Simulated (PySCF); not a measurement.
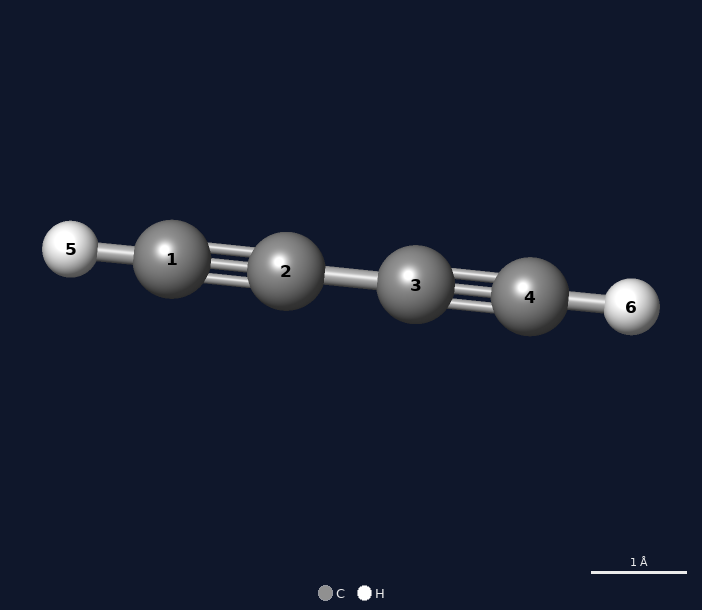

Numbered structure. Computed geometry: PBE0-D3(BJ)/def2-SVP optimisation. No frequency run is at hand to confirm it as a minimum.

List the bonds and their lengths.

```json
{"bond": "C1–C2", "length (Å)": "1.216", "order": "triple"}
{"bond": "C1–H5", "length (Å)": "1.075", "order": "single"}
{"bond": "C2–C3", "length (Å)": "1.373", "order": "single"}
{"bond": "C3–C4", "length (Å)": "1.216", "order": "triple"}
{"bond": "C4–H6", "length (Å)": "1.075", "order": "single"}
```

Timing: the PBE0-D3(BJ)/def2-SVP geometry optimisation behind this (6 atoms in its input) took 6.7 s (wall time) on one thread (processor not recorded).
